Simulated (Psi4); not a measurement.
**BHandH/6-31G(d) (density fitting, Cartesian functions) run of C2H3P (SMILES C1=CP1)**

Aim: the electrostatic solvation energy at fixed shape (IEF-PCM, chlorobenzene) of C2H3P at BHandH/6-31G* (density fitting, Cartesian functions), from 2 runs. 

The calculation is run with Psi4 1.11.

**1. The system as given**

C2H3P has 6 atoms, charge 0, and is taken as a singlet. SMILES: `C1=CP1`. The shape is that of a GFN2-xTB (4 decimals) optimisation.

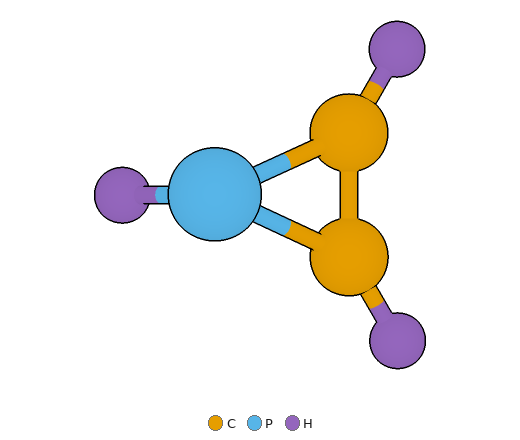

The structure, seen from a chosen angle (carbon amber, phosphorus blue, hydrogen purple).

**2. A single-point energy at BHandH/6-31G(d) (density fitting, Cartesian functions)**

c2h3p.sdf reads:

```

     RDKit          3D

  6  6  0  0  0  0  0  0  0  0999 V2000
   -0.6036   -0.4865   -0.2058 C   0  0  0  0  0  0  0  0  0  0  0  0
    0.3599    0.2633   -0.6661 C   0  0  0  0  0  0  0  0  0  0  0  0
    0.7872   -0.4010    0.9952 P   0  0  0  0  0  0  0  0  0  0  0  0
   -1.5593   -0.9156   -0.4063 H   0  0  0  0  0  0  0  0  0  0  0  0
    0.7083    0.8480   -1.4873 H   0  0  0  0  0  0  0  0  0  0  0  0
    0.3075    0.6918    1.7703 H   0  0  0  0  0  0  0  0  0  0  0  0
  2  1  2  0
  3  2  1  0
  3  1  1  0
  4  1  1  0
  5  2  1  0
  6  3  1  0
M  END
$$$$
```

c2h3p_ase.py reads:

```python
import numpy as np
from ase.calculators.psi4 import Psi4
from ase.io import read

atoms = read('c2h3p.sdf')
calc = Psi4(atoms=atoms, method='bhandh', basis='6-31G*', memory='1600MB', num_threads=1, charge=0, multiplicity=1, label='psi4-calc')
calc.psi4.set_options({'scf_type': 'df'})
atoms.calc = calc

print(f'energy: {atoms.get_potential_energy():.6f} eV')
```

The run is started by

```
$ python c2h3p_ase.py
```

psi4-calc.dat:

```text
[...]
  Running in c1 symmetry.
[...]
  Nuclear repulsion =   89.482436026250809
[...]
  Multiplicity = 1
[...]
  Nalpha       = 15
  Nbeta        = 15
[...]
    Number of basis functions: 55
[...]
   @DF-RKS iter   1:  -417.63471399612848   -2.57513e-01   7.17565e-03 DIIS/ADIIS
[...]
   @DF-RKS iter   7:  -417.72192724043936   -3.29144e-08   9.22439e-07 DIIS
[...]
    Orbital Energies [Eh]
    ---------------------
    Doubly Occupied:
       1A    -77.962612     2A    -10.539200     3A    -10.537684
       4A     -6.880959     5A     -4.955632     6A     -4.952909
       7A     -4.951690     8A     -0.942088     9A     -0.656341
      10A     -0.649990    11A     -0.556045    12A     -0.437413
      13A     -0.370881    14A     -0.327260    15A     -0.275872
[...]
  @DF-RKS Final Energy:  -417.72192724043936
   => Energetics <=
    Nuclear Repulsion Energy =             89.4824360262508094
    One-Electron Energy =                -753.2270122570341755
    Two-Electron Energy =                 262.6313452190176463
    DFT Exchange-Correlation Energy =     -16.6086962286735798
    Empirical Dispersion Energy =           0.0000000000000000
    VV10 Nonlocal Energy =                  0.0000000000000000
    Total Energy =                       -417.7219272404393564
[...]
 Multipole Moments:
 ------------------------------------------------------------------------------------
     Multipole            Electronic (a.u.)      Nuclear  (a.u.)        Total (a.u.)
 ------------------------------------------------------------------------------------
 L = 1.  Multiply by 2.5417464519 to convert [e a0] to [Debye]
 Dipole X            :          1.5220707           -1.9160605           -0.3939898
 Dipole Y            :         -1.1688966            1.4262384            0.2573418
 Dipole Z            :          1.2836979           -1.6915726           -0.4078747
 Magnitude           :                                                    0.6227475
[...]
```

The script printed:

```text
energy: -11366.792613 eV
```

Wall time 3.3 s (1 thread of Intel Xeon Platinum 8375C at 2.90GHz (Ice Lake), shared host); peak memory 0.41 GiB.

**3. A single-point energy at BHandH/6-31G(d) (density fitting, Cartesian functions, IEF-PCM chlorobenzene)**

calc.inp reads:

```
memory 1600 MB

molecule system {
  0 1
  C     -0.603620    -0.486470    -0.205780
  C      0.359900     0.263320    -0.666110
  P      0.787230    -0.401010     0.995240
  H     -1.559280    -0.915650    -0.406320
  H      0.708250     0.847980    -1.487300
  H      0.307520     0.691820     1.770270
  symmetry c1
}

set {
  scf_type df
  pcm true
}

pcm = {
  Units = Angstrom
  Medium {
    SolverType = IEFPCM
    Solvent = Chlorobenzene
  }
  Cavity {
    Type = GePol
    RadiiSet = UFF
    Scaling = False
    Area = 0.4
    Mode = Implicit
  }
}

energy('bhandh/6-31G*')
```

The run is started by

```
$ psi4 -n 1 calc.inp calc.out
```

calc.out:

```text
[...]
  Running in c1 symmetry.
[...]
  Nuclear repulsion =   89.480762146883166
[...]
  Multiplicity = 1
[...]
  Nalpha       = 15
  Nbeta        = 15
[...]
    Number of basis functions: 55
[...]
   @DF-RKS iter   1:  -417.63869686789536   -2.61269e-01   7.09321e-03 DIIS/ADIIS
[...]
   @DF-RKS iter   7:  -417.72446047002660   -3.61056e-08   3.58613e-07 DIIS
[...]
    Orbital Energies [Eh]
    ---------------------
    Doubly Occupied:
       1A    -77.963294     2A    -10.537228     3A    -10.535711
       4A     -6.881878     5A     -4.956605     6A     -4.953855
       7A     -4.952737     8A     -0.941239     9A     -0.655091
      10A     -0.645646    11A     -0.553096    12A     -0.437300
      13A     -0.370700    14A     -0.326504    15A     -0.278083
[...]
  @DF-RKS Final Energy:  -417.72446047002660
   => Energetics <=
    Nuclear Repulsion Energy =             89.4807621468831655
    One-Electron Energy =                -753.2631335678277082
    Two-Electron Energy =                 262.6691507376799564
    DFT Exchange-Correlation Energy =     -16.6083956730439652
    Empirical Dispersion Energy =           0.0000000000000000
    VV10 Nonlocal Energy =                  0.0000000000000000
    PCM Polarization Energy =              -0.0028441137180677
    Total Energy =                       -417.7244604700265995
[...]
 Multipole Moments:
 ------------------------------------------------------------------------------------
     Multipole            Electronic (a.u.)      Nuclear  (a.u.)        Total (a.u.)
 ------------------------------------------------------------------------------------
 L = 1.  Multiply by 2.5417464519 to convert [e a0] to [Debye]
 Dipole X            :          1.4360392           -1.9161196           -0.4800804
 Dipole Y            :         -1.1103724            1.4261929            0.3158205
 Dipole Z            :          1.1982893           -1.6916990           -0.4934096
 Magnitude           :                                                    0.7574120
[...]
```

It took 4.8 s on 1 thread of Intel Xeon Platinum 8375C at 2.90GHz (Ice Lake), shared host; peak memory 0.41 GiB.

**4. What came out**

Level: BHandH/6-31G* (density fitting, Cartesian functions).

| quantity | value |
| --- | --- |
| gas phase: total energy | -417.72193 Eh |
| gas phase: dipole moment | 1.58 D |
| gas phase: HOMO energy | -7.51 eV |
| gas phase: LUMO energy | 1.36 eV |
| gas phase: HOMO–LUMO gap | 8.87 eV |
| IEF-PCM, chlorobenzene: total energy | -417.72446 Eh |
| IEF-PCM, chlorobenzene: dipole moment | 1.93 D |
| IEF-PCM, chlorobenzene: HOMO energy | -7.57 eV |
| IEF-PCM, chlorobenzene: LUMO energy | 1.41 eV |
| IEF-PCM, chlorobenzene: HOMO–LUMO gap | 8.98 eV |
| IEF-PCM, chlorobenzene: solvent term in the energy | -7.5 kJ/mol |
| energy change from gas to solvent at fixed shape | -0.069 eV |

In words: The solvent model (IEF-PCM, chlorobenzene) lowers the energy by 0.07 eV (−6.7 kJ/mol) at the same shape. It holds the electrostatic part alone, without cavity or dispersion terms.
